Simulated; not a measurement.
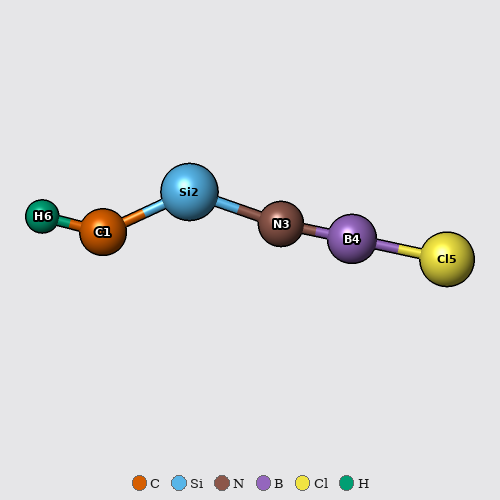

The system is CHBClNSi (SMILES C#[Si]N=BCl) with the probe Li+; the picture shows it without the atoms that are moved over the map. 
- The probe is moved over the molecule's main plane.
- First axis: x of the probe's Li atom. Second axis: y of the probe's Li atom.
- Nothing is relaxed (molecule and probe rigid).
- The scan uses a 27 × 13 grid. At 95 points there is no value (left out of the scan, as a rule where atoms come close).
- Points are written as (first, second).
- Energies: kcal/mol, counted from molecule and probe far apart, each relaxed in its own basis (no counterpoise correction).
- Energies and slopes of some neighbouring points disagree (a jump in structure or state, or too coarse a mesh).
- The calculation used an electronic-structure code, RKS B3LYP-D4/def2-SVP.

Range: x of the probe's Li atom from −7.54 to 7.54 Å; y of the probe's Li atom from −3.48 to 3.48 Å.

What will the energy surface look like?

The lowest grid point is at (2.32 Å, 2.32 Å) [nearest 1 C at 2.02 Å], −42.9 kcal/mol from molecule and probe far apart, each relaxed in its own basis (no counterpoise correction). The highest grid point, (−1.74 Å, 1.74 Å) [nearest 1 B at 1.78 Å], lies 57.2 kcal/mol above the lowest.

```csv
"y of the probe's Li atom ↓, x of the probe's Li atom →",−6.96,−5.80,−4.64,−3.48,−2.32,−1.16,0.00,1.16,2.32,3.48,4.64,5.80,6.96
3.48,2.0,0.9,−1.8,−4.6,−5.7,−7.5,−12.2,−19.4,−25.8,−24.3,−16.1,−8.8,−5.0
2.90,2.0,0.2,−4.3,−7.4,−7.9,−11.8,−18.7,−28.4,−36.0,−33.8,−22.1,−11.0,−5.7
2.32,2.0,−0.6,−5.4,−6.9,−6.7,−10.2,−21.4,−32.9,−42.9,−40.1,−26.4,−13.3,−6.3
1.74,1.9,−1.4,−4.5,–,–,6.5,−19.7,−32.3,–,–,−27.2,−15.3,−6.9
1.16,1.9,−1.5,8.6,–,–,–,–,–,–,–,–,−14.8,−7.3
0.58,1.8,−1.0,–,–,–,–,–,–,–,–,–,−13.8,−7.6
0.00,1.8,−1.1,–,–,–,–,–,–,–,–,–,−13.6,−7.6
−0.58,1.8,−1.8,–,–,–,–,–,–,–,–,–,−14.4,−7.4
−1.16,1.8,−2.2,−1.6,–,–,–,–,–,–,3.6,−21.2,−15.5,−6.9
−1.74,2.0,−1.5,−6.3,3.3,7.8,8.8,12.7,–,–,−25.0,−23.7,−13.6,−6.1
−2.32,2.2,−0.3,−5.4,−6.7,−5.1,−8.6,−13.9,–,−2.4,−27.2,−22.0,−11.1,−5.3
−2.90,2.3,0.9,−2.4,−5.2,−6.1,−10.2,−12.7,−14.9,−21.4,−25.1,−16.8,−8.6,−4.4
−3.48,2.4,1.7,0.0,−1.6,−2.6,−5.7,−11.4,−16.2,−20.4,−18.4,−11.9,−6.4,−3.7
```

The table holds every second grid line.

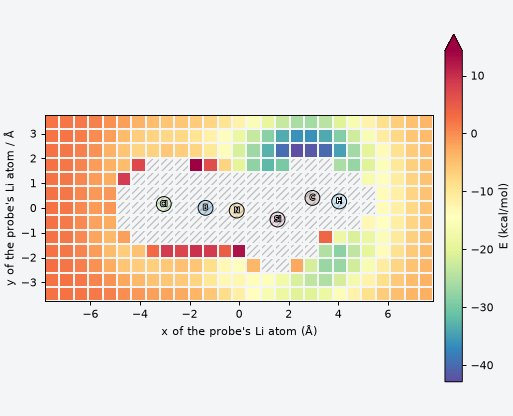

In the figure: one coloured cell a grid point, labelled circles for the molecule's atoms, projected on the plane, one colour for all values above the top of the scale, hatched blanks where no value was computed.

The whole map (256 points run) took 18 min on 1 thread of Arm Neoverse V2, on a shared host.
